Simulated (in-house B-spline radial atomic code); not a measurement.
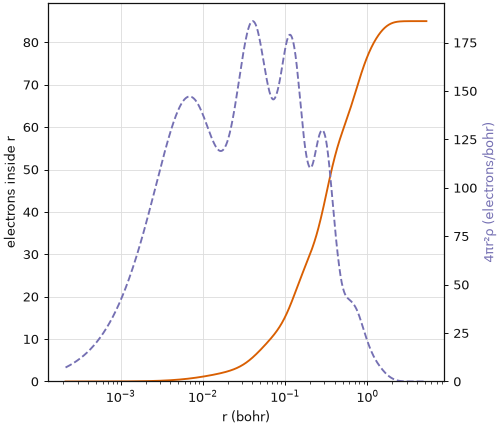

The Pu⁹⁺ ion in the configuration [Xe] 4f14 5d10 5f3 6s2 6p2 (high spin). Computed with an in-house B-spline radial code: scalar-relativistic (spin-free one-electron X2C) PBEsol, spin-polarised, spherical fractional occupations, Fermi nucleus, basis-set limit. Radial functions and radii carry no picture-change correction.

The plot shows the number of electrons inside radius r (solid) and the radial density 4πr²ρ (dashed).

What does the plot show?

Answer. The count levels off at 85 electrons. Half of them lie within 0.302 bohr, 90 % within 0.992 bohr and 99 % within 1.82 bohr. The radial density has minima at 0.016, 0.072 and 0.20 bohr, where the count stands at 2.0, 10.8 and 30.2; these part the shells that the density resolves.

Run time: the calculation behind this took 0.29 s (wall time) on one thread (processor not recorded).
